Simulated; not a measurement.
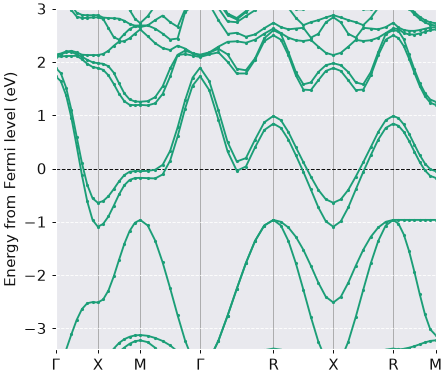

Band structure of MnPbF3, space group Pm-3m, 5 atoms in the cell, a structure borrowed from another compound. Level of theory: DFT with LDA, PAW plane waves, spin-orbit coupling, Ueff = 3.03 eV on Mn d, 6×6×6 k mesh. Energies are counted from the Fermi level. The path runs straight from each named point to the next.

A metal: 2 spinor bands cross the Fermi level along this path. At R the nearest levels lie 0.96 eV below and 0.84 eV above the Fermi level.

The run is magnetic, with a net spin moment of 4.8 μB a cell, so time reversal doesn't pair the spinor levels. The structure was built from a prototype or by substitution, so it need not be a known phase. The cell is at 8 GPa in this functional.

Timing: the run behind this (5 atoms in its input) took 82 s (wall time) on 2 threads (processor not recorded). The program was a development build.
